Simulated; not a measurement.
## Electronic structure of CH₈BNO in real space

```xyz
12

C    -0.4956   -0.7515   -0.1329
B    -0.2092    0.8121   -0.4042
N    -0.7290    1.1059   -2.0188
O     1.1611    1.2296   -0.4042
H    -0.2489   -1.0078    0.9123
H    -1.5524   -1.0405   -0.2787
H     0.1151   -1.4198   -0.7746
H    -0.9426    1.5910    0.2072
H    -0.4479    2.0584   -2.2612
H    -0.2819    0.4686   -2.6836
H    -1.7431    1.0282   -2.1214
H     1.7546    0.4729   -0.3529
```

Geometry: B3LYP-D3(BJ)/def2-SVP.

Level of theory: isolated molecule in a Gaussian basis; Kohn-Sham density functional theory, functional PBE0.

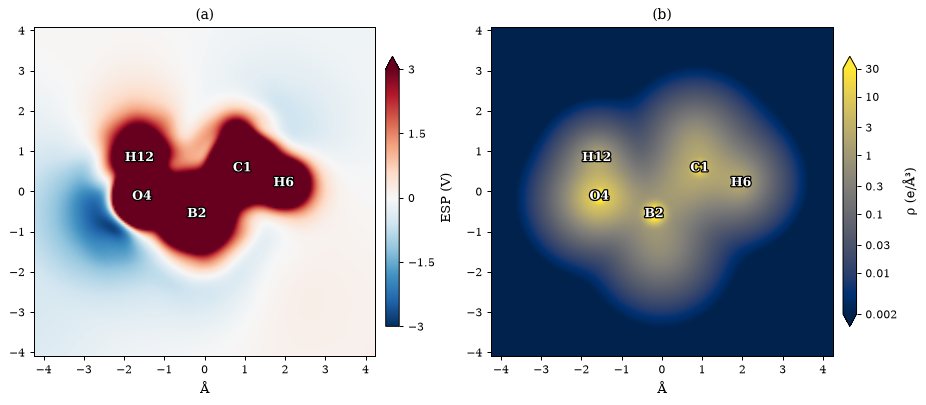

Figure 1. (a) electrostatic potential; (b) electron density on the plane of atoms B2, O4 and H12.

### Describe what can be read from this map.

The plane passes through C, B, O and H nuclei. B–O (1.43 Å): ρ is about 1.8 e/Å³ halfway. C–B (1.61 Å): the density is about 1.3 e/Å³ at the midpoint. O–H (0.96 Å): ρ at the midpoint is about 3.7 e/Å³. C–H (1.11 Å): ρ is about 1.9 e/Å³ halfway. In this plane, outside the dense part of the molecule, the potential is most negative (−2.8 V) near O4.

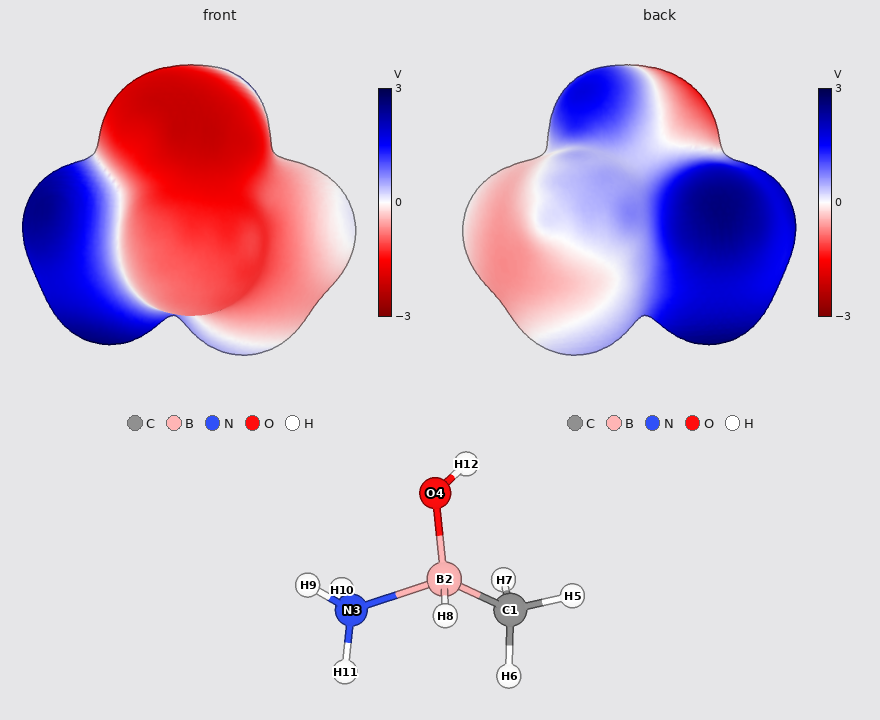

Figure 2. The electrostatic potential painted on the density surface at 0.002 e/bohr³, seen from the front and from behind; the colour scale runs from red (negative) to blue (positive). The bare structure is drawn below in the same view.

### Which sites attract a positive test charge, and which a negative one?

A positive charge is drawn to the negative regions and a negative charge to the positive ones. The most negative region (about −2.2 V) lies over O4, the most positive (about +2.6 V) over H10 and H11. O4 is a likely acceptor of a hydrogen bond.

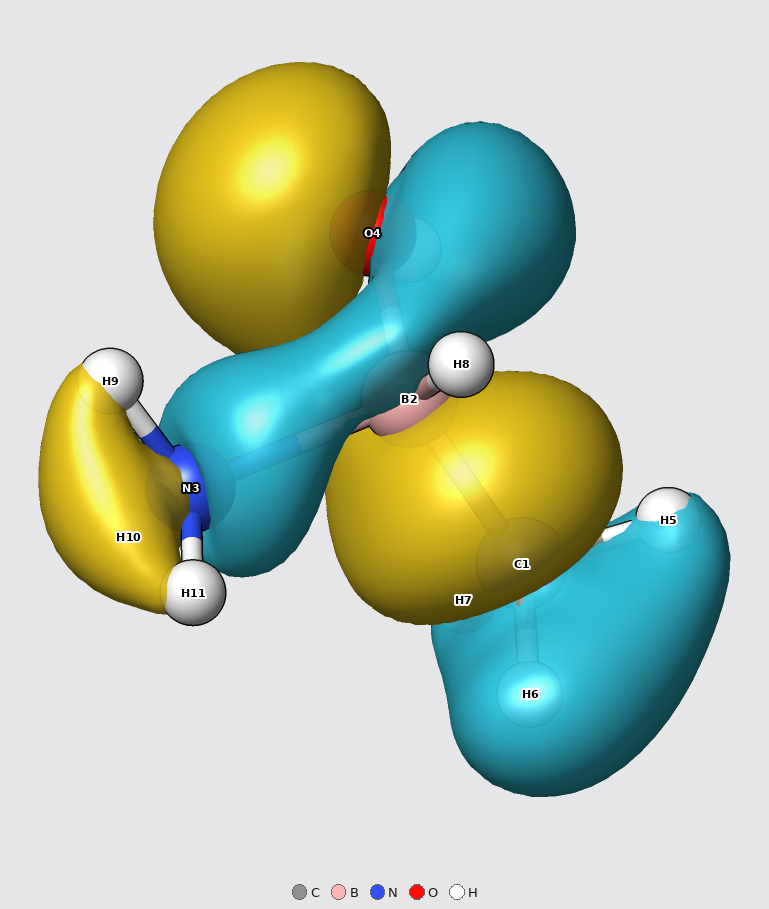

Figure 3. The HOMO−1 at ±0.08 Å⁻³ᐟ² (yellow and cyan are the two phases), seen at an oblique angle.

### Describe this orbital and give its energy.

It lies mainly on O4 (about 45 %), C1 (about 25 %), B2 (about 15 %) and N3 (about 5 %). Its energy is −7.75 eV.

Time and hardware: the run behind this (12 atoms in its input) took 6 s on 2 threads of Arm Neoverse V1. Command: `dft run input.yaml --threads 2 --pin off --max-ram 4350MiB --events-out events.jsonl --progress --plain --runs-dir runs`. The host was shared, and the program was a development build.
